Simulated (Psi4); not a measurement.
# C2H4O2 (SMILES O=CCO): B3LYP/def2-SVPD

Aim: the vertical electron affinity of C2H4O2 at B3LYP/def2-SVPD, from 2 runs. 

Program for the calculation: Psi4 1.11.

4 further runs of the same task are left out: 2 that didn't finish, 2 set aside as unsound or not needed.

### 1 The molecule

C2H4O2 has 8 atoms, charge 0, and is taken as a singlet. As SMILES, `O=CCO`. The coordinates come from a PBE0-D4/def2-TZVP relaxation. This is one conformer, not always the lowest.

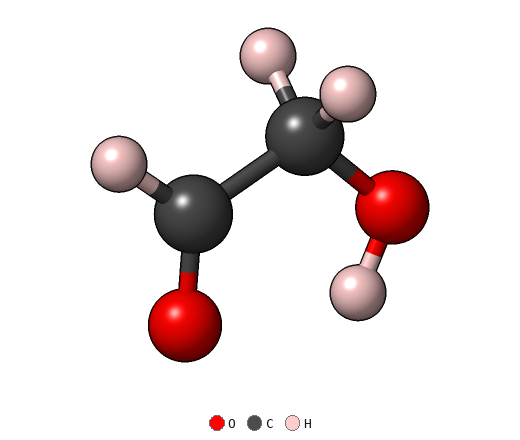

The structure, seen from a chosen angle (oxygen red, carbon dark grey, hydrogen pink).

### 2 Energy and forces at B3LYP/def2-SVPD

Contents of job.inp:

```
memory 1600 MB

molecule {
  0 1
  O     -1.28010048    -0.34941036    -2.98179885
  C      0.35148906     0.55180003    -1.68110036
  C      0.46241598     0.07785672     1.10492287
  O     -1.48891521    -1.46869514     1.92279633
  H      1.84739626     1.77426386    -2.48650163
  H      2.32587491    -0.75041024     1.52708768
  H      0.42556632     1.92827654     2.05904559
  H     -2.46968307    -1.87177373     0.43010167
  units au
  symmetry c1
}

set {
  basis def2-SVPD
  reference rks
  puream true
  e_convergence 1e-09
  d_convergence 1e-08
  scf_type pk
  dft_radial_points 99
  dft_spherical_points 590
}

result, w = gradient('b3lyp', return_wfn=True)
oeprop(w, 'LOWDIN_CHARGES', 'MULLIKEN_CHARGES', 'DIPOLE')
```

Run with:

```sh
$ psi4 -i job.inp -o job.out -n 1
```

job.out:

```text
[...]
  Running in c1 symmetry.
[...]
  Nuclear repulsion =  120.277890991645947
[...]
  Multiplicity = 1
[...]
  Nalpha       = 16
  Nbeta        = 16
[...]
    Number of basis functions: 118
[...]
   @RKS iter   1:  -228.63377090995189   -1.76376e-01   6.63156e-03 ADIIS/DIIS
[...]
   @RKS iter  11:  -228.89555089237390   -3.22586e-11   9.77538e-09 DIIS
[...]
  @RKS Final Energy:  -228.89555089237390
   => Energetics <=
    Nuclear Repulsion Energy =            120.2778909916459469
    One-Electron Energy =                -549.7441173867509860
    Two-Electron Energy =                 224.4058880720000388
    DFT Exchange-Correlation Energy =     -23.8352125692689079
    Empirical Dispersion Energy =           0.0000000000000000
    VV10 Nonlocal Energy =                  0.0000000000000000
    Total Energy =                       -228.8955508923739046
[...]
  -Total Gradient:
     Atom            X                  Y                   Z
    ------   -----------------  -----------------  -----------------
       1        0.008845903635     0.004711169754     0.007945757568
       2       -0.005584457971    -0.003507270666    -0.002367101887
       3       -0.001444539074    -0.000627442514    -0.001713553714
       4        0.002183163120     0.002067285084    -0.002582407084
       5       -0.003336207353    -0.002680216139     0.001594009346
       6       -0.004228717604     0.001504340555    -0.001354613767
       7       -0.000318677520    -0.004027594244    -0.002466955531
       8        0.003887438017     0.002562832399     0.000942873221
[...]
 Multipole Moments:
 ------------------------------------------------------------------------------------
     Multipole            Electronic (a.u.)      Nuclear  (a.u.)        Total (a.u.)
 ------------------------------------------------------------------------------------
 L = 1.  Multiply by 2.5417464519 to convert [e a0] to [Debye]
 Dipole X            :         -1.2985249            2.1223770            0.8238521
 Dipole Y            :         -0.6350108            1.2086833            0.5736725
 Dipole Z            :         -1.4426710            1.4957026            0.0530317
 Magnitude           :                                                    1.0053083
[...]
  Mulliken Charges: (a.u.)
   Center  Symbol    Alpha    Beta     Spin     Total
       1     O     4.16647  4.16647  0.00000 -0.33295
       2     C     2.82760  2.82760  0.00000  0.34480
       3     C     2.67417  2.67417  0.00000  0.65165
       4     O     4.18393  4.18393  0.00000 -0.36786
       5     H     0.64876  0.64876  0.00000 -0.29753
       6     H     0.55153  0.55153  0.00000 -0.10306
       7     H     0.55182  0.55182  0.00000 -0.10363
       8     H     0.39572  0.39572  0.00000  0.20857
   Total alpha = 16.00000, Total beta = 16.00000, Total charge =  0.00000
[...]
```

Run time: 48 s. Hardware: 1 thread of Intel Xeon Platinum 8259CL at 2.50GHz (Skylake/Cascade Lake), shared host; peak memory 0.71 GiB.

### 3 The doublet anion, same level

Contents of c2h4o2.dat:

```
memory 1600 MB

molecule molecule1 {
  -1 2
  O     -0.677400    -0.184900    -1.577900
  C      0.186000     0.292000    -0.889600
  C      0.244700     0.041200     0.584700
  O     -0.787900    -0.777200     1.017500
  H      0.977600     0.938900    -1.315800
  H      1.230800    -0.397100     0.808100
  H      0.225200     1.020400     1.089600
  H     -1.306900    -0.990500     0.227600
  units angstrom
  symmetry c1
}

set {
  basis                def2-SVPD
  reference            uks
  puream               true
  e_convergence        1e-09
  d_convergence        1e-08
  scf_type             pk
  dft_radial_points    99
  dft_spherical_points 590
  maxiter              200
}

energy_value, wavefunction = gradient("b3lyp", return_wfn=True)
```

Run with:

```sh
$ psi4 c2h4o2.dat c2h4o2.out -n 1
```

c2h4o2.out, shortened:

```text
[...]
  Running in c1 symmetry.
[...]
  Nuclear repulsion =  120.277890897721292
[...]
  Multiplicity = 2
[...]
  Nalpha       = 17
  Nbeta        = 16
[...]
    Number of basis functions: 118
[...]
   @UKS iter   1:  -228.39364834633204    6.37464e-02   8.21990e-03 ADIIS/DIIS
[...]
   @UKS iter  16:  -228.85727775888779   -1.10276e-10   9.35664e-09 DIIS
[...]
   @S^2 Observed:                7.541637886E-01
[...]
  @UKS Final Energy:  -228.85727775888779
   => Energetics <=
    Nuclear Repulsion Energy =            120.2778908977212922
    One-Electron Energy =                -557.7838973403908085
    Two-Electron Energy =                 232.7393547196982695
    DFT Exchange-Correlation Energy =     -24.0906260359165714
    Empirical Dispersion Energy =           0.0000000000000000
    VV10 Nonlocal Energy =                  0.0000000000000000
    Total Energy =                       -228.8572777588877898
[...]
 Multipole Moments:
 ------------------------------------------------------------------------------------
     Multipole            Electronic (a.u.)      Nuclear  (a.u.)        Total (a.u.)
 ------------------------------------------------------------------------------------
 L = 1.  Multiply by 2.5417464519 to convert [e a0] to [Debye]
 Dipole X            :         -1.9914949            2.1223770            0.1308822
 Dipole Y            :         -1.2745234            1.2086833           -0.0658401
 Dipole Z            :         -0.6939576            1.4957026            0.8017451
 Magnitude           :                                                    0.8150216
[...]
  -Total Gradient:
     Atom            X                  Y                   Z
    ------   -----------------  -----------------  -----------------
       1        0.112769316829     0.063634255628     0.083503048555
       2       -0.092704185332    -0.054143419659    -0.059882709111
       3       -0.016255407741    -0.013608984724     0.010507718953
       4        0.011092252344     0.011119710757    -0.016397156305
       5       -0.008446418109    -0.005731972026    -0.001274077781
       6       -0.008106570777     0.007851748346    -0.012453970055
       7        0.002104931034    -0.006551522744    -0.015261377646
       8       -0.000449825941    -0.002566432936     0.011255797940
[...]
```

Run time: 86 s. Hardware: 1 thread of Intel Xeon Platinum 8259CL at 2.50GHz (Skylake/Cascade Lake), shared host; peak memory 0.72 GiB.

### 4 What came out

Level: B3LYP/def2-SVPD.

| quantity | value |
| --- | --- |
| singlet C2H4O2: total energy | -228.89555 Eh |
| singlet C2H4O2: dipole moment | 2.56 D |
| singlet C2H4O2: HOMO energy | -8.06 eV |
| singlet C2H4O2: LUMO energy | -1.55 eV |
| singlet C2H4O2: HOMO–LUMO gap | 6.51 eV |
| singlet C2H4O2: largest force on an atom | 0.658 eV/Å |
| doublet anion: total energy | -228.85728 Eh |
| doublet anion: HOMO energy (highest over α and β) | 3.57 eV |
| doublet anion: LUMO energy (lowest over α and β) | 4.87 eV |
| doublet anion: ⟨S²⟩ | 0.754 |
| doublet anion: largest force on an atom | 7.923 eV/Å |
| vertical electron affinity (to the doublet anion) | -1.041 eV |

What this shows: The anion lies 1.04 eV (100 kJ/mol) above the neutral: the electron isn't bound at this level, and such a value depends on the basis. The largest force (singlet C2H4O2) is 0.66 eV/Å: the shape isn't a stationary point for this species at this level. Mulliken charges (singlet C2H4O2) run from -0.37 on O4 to +0.65 on C3; in a basis this large or diffuse they mean little. The HOMO (doublet anion) lies at positive energy, 3.57 eV; only total energies tell whether the electron is bound.
